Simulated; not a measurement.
# Band gap in an electric field: MoSi₂N₄ bilayer, AB

Runs of a MoSi₂N₄ bilayer, AB, by PBE; each point is a run of its own.

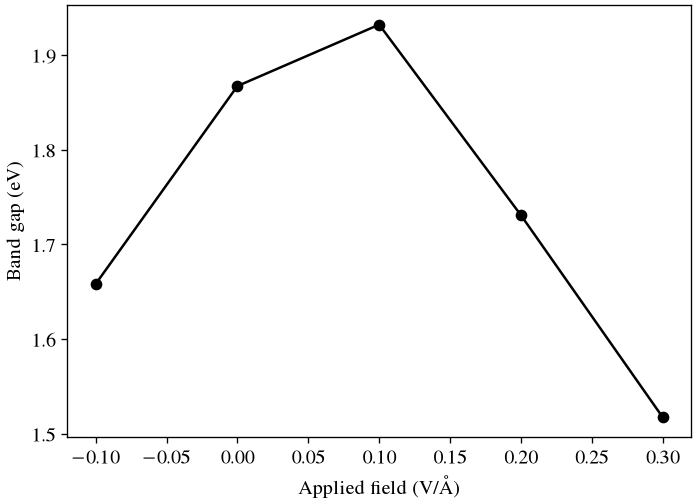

Without a field the gap is 1.87 eV; at 0.3 V/Å it is 1.52 eV.

| Applied field (V/Å) | Band gap (eV) |
| --- | --- |
| −0.1 | 1.66 |
| 0 | 1.87 |
| 0.1 | 1.93 |
| 0.2 | 1.73 |
| 0.3 | 1.52 |

Values given without a source come from calculations.

Measured cost of this study's runs, whether or not they are used above (PBE-D3(BJ), Si2MoN4, 14 atoms, k-mesh 18×18×1, cutoff 420 eV), all on 4 threads of Intel Xeon at 2.50GHz (Skylake/Cascade Lake), shared host:

| run | runs | wall time |
| --- | --- | --- |
| SCF, bands and DOS | 1 | 61 s |
| SCF and bands | 4 | 63 to 67 s each |
